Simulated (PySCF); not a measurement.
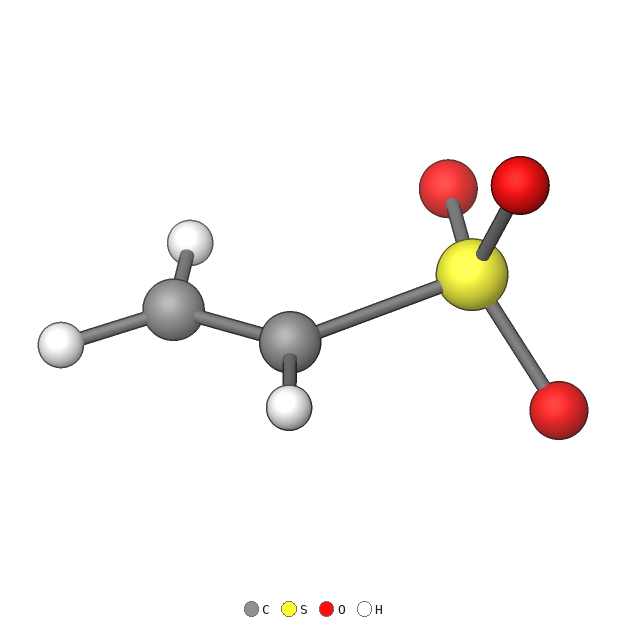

State: charge −1, singlet. Computed geometry: GFN2-xTB optimisation. No frequency run is at hand to confirm it as a minimum. Method: CAM-B3LYP/def2-SVPD, gas phase (PySCF 2.14.0).

### Estimate the mean static polarisability.

61.5 bohr³.

### Give the HOMO energy (Kohn–Sham orbital) at this level.

−3.87 eV.

Timing: the TDDFT CAM-B3LYP/def2-SVPD run behind this (9 atoms in its input) took 26 s (wall time) on one thread (processor not recorded).
